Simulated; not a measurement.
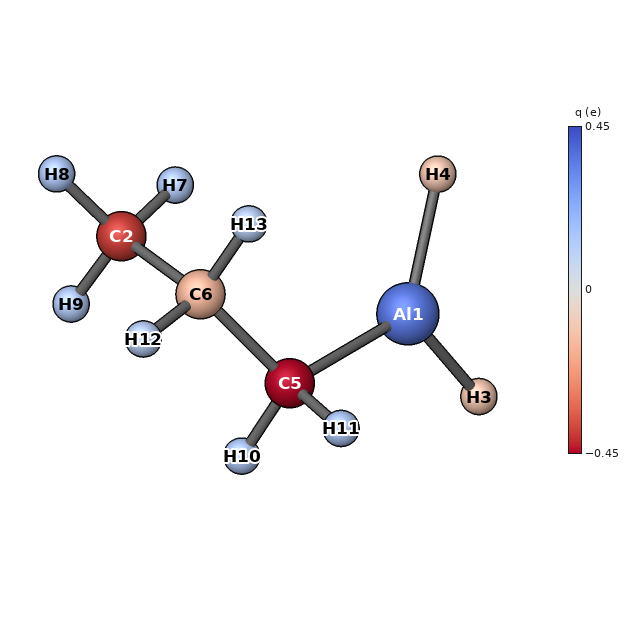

Atoms are coloured by their Mulliken charges. Computed geometry: PBE0-D4/def2-TZVP optimisation. Level of theory: RKS PBE0-D4/def2-TZVP.

**Which atom carries the highest charge (most positive or least negative)?**

Al1 (0.35 e).

**And the lowest?**

C5 (−0.45 e).

List the Mulliken charges.

```tsv
atom	value (e)
Al1	0.35
C2	−0.39
H3	−0.10
H4	−0.10
C5	−0.45
C6	−0.14
H7	0.12
H8	0.13
H9	0.12
H10	0.13
H11	0.13
H12	0.10
H13	0.10
```

Mulliken values depend strongly on the basis set and can even reverse the polarity of a bond.

A run of the PBE0-D4/def2-TZVP calculation behind this (13 atoms in its input) took 69 s (wall time) on 4 threads of Arm Neoverse V2. The host was shared, and the program was a development build.
